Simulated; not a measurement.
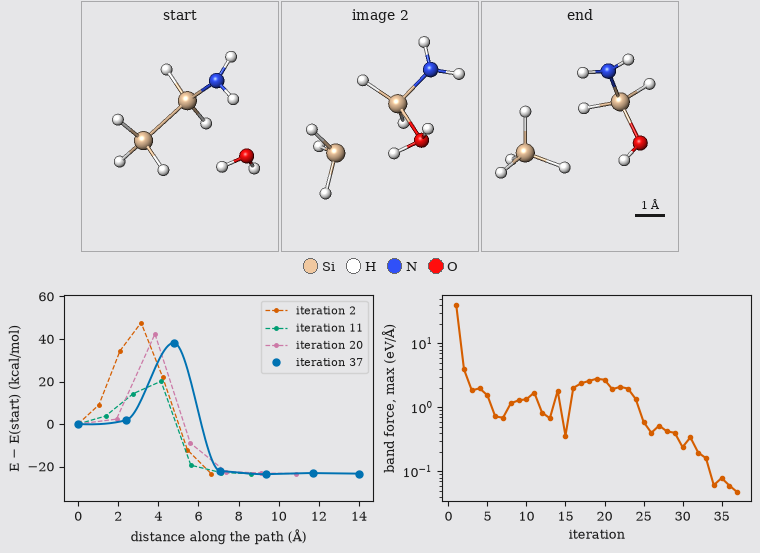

A search for the minimum-energy path of Si₂NH₉O by the nudged elastic band. Images are numbered from 0 (start) to 6 (end). The plot follows the band through its iterations. Style: ball-and-stick. Shown at a tilt.

Method: UKS B3LYP-D4/6-31G* in the program. Run with 5 movable images; climbing image; force threshold 0.05 eV/Å; iteration limit 60; starting path through a guess of the saddle point.

How did the profile develop, and is the result final?

The run is converged, with reservations. The band converged in 37 iterations. The largest component of the band force went from 40 to 0.047 eV/Å. The climbing image converged on the top of the path. Its vibrational analysis gives one imaginary mode (579i cm⁻¹), as a transition state must have. The first iteration put the highest image at 245.1 kcal/mol. Forward barrier 38.2 kcal/mol, backward barrier 61.5 kcal/mol, with image 2 at the top; the reaction energy is −23.3 kcal/mol. Image 4 lies below both ends, at −23.6 kcal/mol, which points to an intermediate minimum that so few images don't resolve.

Cost: 18 min on 2 threads of Arm Neoverse N1, on a shared host, peak memory 0.26 GiB.
